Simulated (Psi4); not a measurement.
## KCl: geometry relaxation (part 1 of 3)

The run: geometry relaxation of KCl, SMILES [Cl][K]. Method and program: B97-3/def2-SVP, RKS (Psi4 1.11).

The geometry: force field.

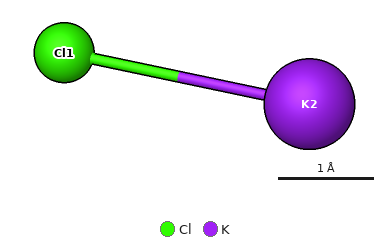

Figure 1. The input geometry (ball-and-stick view, seen at a tilt; atoms are numbered from 1 in the order of the input). Sticks mark near contacts.

## Input (run.py)
```python
import psi4

psi4.set_memory(1600000000)
psi4.set_num_threads(1)
psi4.set_output_file('output.dat', False)

geom = psi4.geometry("""
Cl     2.26332498    -0.85037676     1.13024520
K     -2.20757806     0.73661524    -1.12268629
units au
""")

psi4.set_options(dict(geom_maxiter=60))

e_tot, wfn = psi4.optimize('b97-3/def2-SVP', molecule=geom, return_wfn=True)
print(f'total energy {e_tot:.8f} hartree = {e_tot * 27.211386:.5f} eV')
print(geom.to_string(dtype='xyz', units='Angstrom'))
for k, v in sorted(psi4.core.scalar_variables().items()):
    print(f'{k:45s} {v:18.10f}')
```

Command:
```bash
python run.py
```

## Log
```
Psi4 1.11 release

gradient() will perform analytic gradient computation.

   => Loading Basis Set <=

    Name: DEF2-SVP
    Role: ORBITAL
    Keyword: BASIS

         ---------------------------------------------------------
                                   SCF
                              RKS Reference
                        1 Threads,   1525 MiB Core
         ---------------------------------------------------------

  ==> Geometry <==

    Molecular point group: c2v
    Full point group: C_inf_v

    Geometry (in Bohr), charge = 0, multiplicity = 1:

       Center              X                  Y                   Z               Mass
    ------------   -----------------  -----------------  -----------------  -----------------
         CL          -0.000000000000     0.000000000000     2.767878286655    34.968852682000
         K            0.000000000000    -0.000000000000    -2.484094476010    38.963706486400

  Running in c2v symmetry.

  Rotational constants: A = ************  B =      0.11843  C =      0.11843 [cm^-1]
  Rotational constants: A = ************  B =   3550.29218  C =   3550.29218 [MHz]
  Nuclear repulsion =   61.500699755357871

  Charge       = 0
  Multiplicity = 1
  Electrons    = 36
  Nalpha       = 18
  Nbeta        = 18

  ==> Algorithm <==

  SCF Algorithm Type is DF.
  DIIS enabled.
  MOM disabled.
  Fractional occupation disabled.
  Guess Type is SAD.
  Energy threshold   = 1.00e-08
  Density threshold  = 1.00e-08
  Integral threshold = 1.00e-12

  ==> Primary Basis <==

  Basis Set: DEF2-SVP
    Blend: DEF2-SVP
    Number of shells: 18
    Number of basis functions: 42
    Number of Cartesian functions: 45
    Spherical Harmonics?: true
    Max angular momentum: 2

  ==> DFT Potential <==

   => LibXC <=

    Version 7.1.2

   => Composite Functional: B97-3 <=

    B97-3 Hyb-GGA Exchange-Correlation Functional

    Deriv               =              1
    GGA                 =           TRUE
    Meta                =          FALSE

    Exchange Hybrid     =           TRUE
    MP2 Hybrid          =          FALSE

   => Exchange-Correlation Functionals <=

    1.0000       Becke 97-3

   => Exact (HF) Exchange <=

    0.2693               HF

   => LibXC Density Thresholds  <==

    XC_HYB_GGA_XC_B97_3:  1.00E-14

   => Molecular Quadrature <=

    Radial Scheme          =       TREUTLER
    Pruning Scheme         =           NONE
    Nuclear Scheme         =       TREUTLER

    Blocking Scheme        =         OCTREE
    BS radius alpha        =              1
    Pruning alpha          =              1
    Radial Points          =             75
    Spherical Points       =            302
    Total Points           =          43849
    Total Blocks           =            457
    Max Points             =            253
    Max Functions          =             41
    Weights Tolerance      =       1.00E-15

   => Loading Basis Set <=

    Name: (DEF2-SVP AUX)
    Role: JKFIT
    Keyword: DF_BASIS_SCF

  ==> Integral Setup <==

  DFHelper Memory: AOs need 0.005 GiB; user supplied 1.077 GiB.
  SCF_SUBTYPE=INCORE selected. In-core MEM_DF algorithm will be used.
  Using in-core AOs.

  ==> MemDFJK: Density-Fitted J/K Matrices <==

    J tasked:                   Yes
    K tasked:                   Yes
    wK tasked:                   No
    Memory [MiB]:              1103
    Algorithm:                 Core
    Schwarz Cutoff:           1E-12
    Mask sparsity (%):       2.8345
    Fitting Condition:        1E-10

   => Auxiliary Basis Set <=

  Basis Set: (DEF2-SVP AUX)
    Blend: DEF2-UNIVERSAL-JKFIT
    Number of shells: 82
    Number of basis functions: 288
    Number of Cartesian functions: 358
    Spherical Harmonics?: true
    Max angular momentum: 4

  Cached 100.0% of DFT collocation blocks in 0.040 [GiB].

  Minimum eigenvalue in the overlap matrix is 4.9242724849E-02.
  Reciprocal condition number of the overlap matrix is 1.7704665008E-02.
    Using symmetric orthogonalization.

  ==> Pre-Iterations <==

  SCF Guess: Superposition of Atomic Densities via on-the-fly atomic UHF (no occupation information).

   -------------------------
    Irrep   Nso     Nmo
   -------------------------
     A1        21      21
     A2         3       3
     B1         9       9
     B2         9       9
   -------------------------
    Total      42      42
   -------------------------

  ==> Iterations <==

                           Total Energy        Delta E     RMS |[F,P]|

   @DF-RKS iter SAD: -1059.42276046985330   -1.05942e+03   0.00000e+00
   @DF-RKS iter   1: -1059.77085457089879   -3.48094e-01   1.42405e-02 ADIIS/DIIS
   @DF-RKS iter   2: -1059.69992058779417    7.09340e-02   1.86365e-02 ADIIS/DIIS
   @DF-RKS iter   3: -1059.84706648391716   -1.47146e-01   9.35904e-04 ADIIS/DIIS
   @DF-RKS iter   4: -1059.84758559637999   -5.19112e-04   3.08486e-04 ADIIS/DIIS
   @DF-RKS iter   5: -1059.84761921255267   -3.36162e-05   6.18454e-05 DIIS
   @DF-RKS iter   6: -1059.84762084570843   -1.63316e-06   7.24567e-06 DIIS
   @DF-RKS iter   7: -1059.84762087565969   -2.99513e-08   9.60031e-07 DIIS
   @DF-RKS iter   8: -1059.84762087616264   -5.02951e-10   1.06983e-07 DIIS
   @DF-RKS iter   9: -1059.84762087617514   -1.25056e-11   6.34646e-09 DIIS
  Energy and wave function converged.

  ==> Post-Iterations <==

   Electrons on quadrature grid:
      Ntotal   =   35.9999999159 ; deviation = -8.406e-08

    Orbital Energies [Eh]
    ---------------------

    Doubly Occupied:

       1A1  -130.078689     2A1  -101.583346     3A1   -13.350471
       1B2   -10.655117     1B1   -10.655117     4A1   -10.654513
       5A1    -9.393489     6A1    -7.118839     2B1    -7.118101
       2B2    -7.118101     7A1    -1.436748     3B2    -0.788513
       3B1    -0.788513     8A1    -0.784472     9A1    -0.659149
      10A1    -0.204638     4B2    -0.194945     4B1    -0.194945

    Virtual:

      11A1    -0.040064    12A1     0.030695     5B1     0.032936
       5B2     0.032936    13A1     0.060925     1A2     0.146369
      14A1     0.146370     6B1     0.162464     6B2     0.162464
      15A1     0.229071    16A1     0.557491     2A2     0.557496
      17A1     0.561791     7B1     0.570229     7B2     0.570229
      18A1     0.754612     3A2     0.949919    19A1     0.949965
      20A1     0.954255     8B1     0.955270     8B2     0.955270
       9B1     1.087313     9B2     1.087313    21A1     1.135979

    Final Occupation by Irrep:
             A1    A2    B1    B2
    DOCC [    10,    0,    4,    4 ]
    NA   [    10,    0,    4,    4 ]
    NB   [    10,    0,    4,    4 ]

  @DF-RKS Final Energy: -1059.84762087617514

   => Energetics <=

    Nuclear Repulsion Energy =             61.5006997553578714
    One-Electron Energy =               -1584.7936835565815272
    Two-Electron Energy =                 508.8976519312599294
    DFT Exchange-Correlation Energy =     -45.4522890062113660
    Empirical Dispersion Energy =           0.0000000000000000
    VV10 Nonlocal Energy =                  0.0000000000000000
    Total Energy =                      -1059.8476208761751423

Computation Completed

Properties will be evaluated at   0.000000,   0.000000,   0.000000 [a0]

Properties computed using the SCF density matrix

 Multipole Moments:

 ------------------------------------------------------------------------------------
     Multipole            Electronic (a.u.)      Nuclear  (a.u.)        Total (a.u.)
 ------------------------------------------------------------------------------------

 L = 1.  Multiply by 2.5417464519 to convert [e a0] to [Debye]
 Dipole X            :          0.0000000           -0.0000000           -0.0000000
 Dipole Y            :          0.0000000           -0.0000000           -0.0000000
 Dipole Z            :         -3.8839498           -0.1438642           -4.0278140
 Magnitude           :                                                    4.0278140

 ------------------------------------------------------------------------------------

	total time  =          1 seconds =       0.02 minutes

         ------------------------------------------------------------
                                   SCF GRAD
         ------------------------------------------------------------

  ==> Geometry <==

    Molecular point group: c2v
    Full point group: C_inf_v

    Geometry (in Bohr), charge = 0, multiplicity = 1:

       Center              X                  Y                   Z               Mass
    ------------   -----------------  -----------------  -----------------  -----------------
         CL           0.000000000000     0.000000000000     2.767878286655    34.968852682000
         K           -0.000000000000    -0.000000000000    -2.484094476010    38.963706486400

  Nuclear repulsion =   61.500699755357871

  ==> Basis Set <==

  Basis Set: DEF2-SVP
    Blend: DEF2-SVP
    Number of shells: 18
    Number of basis functions: 42
    Number of Cartesian functions: 45
    Spherical Harmonics?: true
    Max angular momentum: 2

  ==> DFJKGrad: Density-Fitted SCF Gradients <==

    Gradient:                    1
    J tasked:                  Yes
    K tasked:                  Yes
    wK tasked:                  No
    Integrals threads:           1
    Memory [MiB]:             1144
    Schwarz Cutoff:          1E-12
    Fitting Condition:       1E-10

   => Auxiliary Basis Set <=

  Basis Set: (DEF2-SVP AUX)
    Blend: DEF2-UNIVERSAL-JKFIT
    Number of shells: 82
    Number of basis functions: 288
    Number of Cartesian functions: 358
    Spherical Harmonics?: true
    Max angular momentum: 4

   => Molecular Quadrature <=

    Radial Scheme          =       TREUTLER
    Pruning Scheme         =           NONE
    Nuclear Scheme         =       TREUTLER

    Blocking Scheme        =         OCTREE
    BS radius alpha        =              1
    Pruning alpha          =              1
    Radial Points          =             75
    Spherical Points       =            302
    Total Points           =          43849
    Total Blocks           =            457
    Max Points             =            253
    Max Functions          =             41
    Weights Tolerance      =       1.00E-15

  -Total Gradient:
     Atom            X                  Y                   Z
    ------   -----------------  -----------------  -----------------
       1        0.000000000000    -0.000000000000     0.009240492091
       2       -0.000000000000     0.000000000000    -0.009708710130

	total time  =          1 seconds =       0.02 minutes

    			-----------------------------------------

    			 OPTKING 3.0: for geometry optimizations

    			        with contributions from

    			-----------------------------------------

	                            ===> Fragment 1 <==

	 Z (Atomic Numbers)          Masses                          Geom
	      17.000000            34.968853          0.00000000  0.00000000  2.76787829
	      19.000000            38.963706         -0.00000000 -0.00000000 -2.48409448

	 - Coordinate -           - BOHR/RAD -       - ANG/DEG -
	 R(1,2)           =         5.251973           2.779224

	        --- Internal Coordinate Step in ANG or DEG, aJ/ANG or AJ/DEG ---
	-------------------------------------------------------------------------------
	           Coordinate      Previous         Force          Change          New
	           ----------      --------        ------          ------        ------
	               R(1,2)       2.77922       -0.07806       -0.09059       2.68863
	-------------------------------------------------------------------------------

	                                 ==> Convergence Check <==

	Measures of convergence in internal coordinates in au.

	Criteria marked as inactive (o), active & met (*), and active & unmet ( ).

	----------------------------------------------------------------------------------------------~
	   Step    Total Energy     Delta E     Max Force     RMS Force      Max Disp      RMS Disp   ~
	----------------------------------------------------------------------------------------------~
	  Convergence Criteria     1.00e-06 *    3.00e-04 *             o    1.20e-03 *             o~
	----------------------------------------------------------------------------------------------~
	     1   -1059.84762088   -1.06e+03      9.47e-03      9.47e-03 o    1.71e-01      1.71e-01 o  ~
	----------------------------------------------------------------------------------------------

Next Geometry in Ang
	Fragment 1 (Ang)

	   Cl  -0.0000000000   0.0000000000   1.4194008450
	    K  -0.0000000000  -0.0000000000  -1.2692289197

    Structure for next step:
    Molecular point group: c2v
    Full point group: C_inf_v

    Geometry (in Bohr), charge = 0, multiplicity = 1:

    CL           0.000000000000     0.000000000000     2.677653600805
    K           -0.000000000000     0.000000000000    -2.403120307167

gradient() will perform analytic gradient computation.

  ==> Geometry <==

    Molecular point group: c2v
    Full point group: C_inf_v

    Geometry (in Bohr), charge = 0, multiplicity = 1:

       Center              X                  Y                   Z               Mass
    ------------   -----------------  -----------------  -----------------  -----------------
         CL           0.000000000000    -0.000000000000     2.677653600805    34.968852682000
         K            0.000000000000     0.000000000000    -2.403120307167    38.963706486400

  Running in c2v symmetry.

  Rotational constants: A = ************  B =      0.12654  C =      0.12654 [cm^-1]
  Rotational constants: A = ************  B =   3793.58036  C =   3793.58036 [MHz]
  Nuclear repulsion =   63.572992195768514

  Charge       = 0
  Multiplicity = 1
  Electrons    = 36
  Nalpha       = 18
  Nbeta        = 18

  ==> Algorithm <==

  SCF Algorithm Type is DF.
  DIIS enabled.
  MOM disabled.
  Fractional occupation disabled.
  Guess Type is READ.
  Energy threshold   = 1.00e-08
  Density threshold  = 1.00e-08
  Integral threshold = 1.00e-12

   => Molecular Quadrature <=

    Radial Scheme          =       TREUTLER
    Pruning Scheme         =           NONE
    Nuclear Scheme         =       TREUTLER

    Blocking Scheme        =         OCTREE
    BS radius alpha        =              1
    Pruning alpha          =              1
    Radial Points          =             75
    Spherical Points       =            302
    Total Points           =          43851
    Total Blocks           =            457
    Max Points             =            255
    Max Functions          =             41
    Weights Tolerance      =       1.00E-15

   => Loading Basis Set <=

    Name: DEF2-SVP
    Role: ORBITAL
    Keyword: BASIS

  Reading orbitals from file scr/output.default.8796.180.npy, no projection.

   => Auxiliary Basis Set <=

  Basis Set: (DEF2-SVP AUX)
    Blend: DEF2-UNIVERSAL-JKFIT
    Number of shells: 82
    Number of basis functions: 288
    Number of Cartesian functions: 358
    Spherical Harmonics?: true
    Max angular momentum: 4

  Cached 100.0% of DFT collocation blocks in 0.040 [GiB].

  Minimum eigenvalue in the overlap matrix is 4.6666919789E-02.
  Reciprocal condition number of the overlap matrix is 1.6566215579E-02.
    Using symmetric orthogonalization.

  ==> Pre-Iterations <==

  SCF Guess: Orbitals guess was supplied from a previous computation.
```

The Psi4 run behind this (2 atoms in its input) took 5.4 s of wall time on one thread of Intel Xeon 6975P-C (Granite Rapids). The host was shared with other jobs.
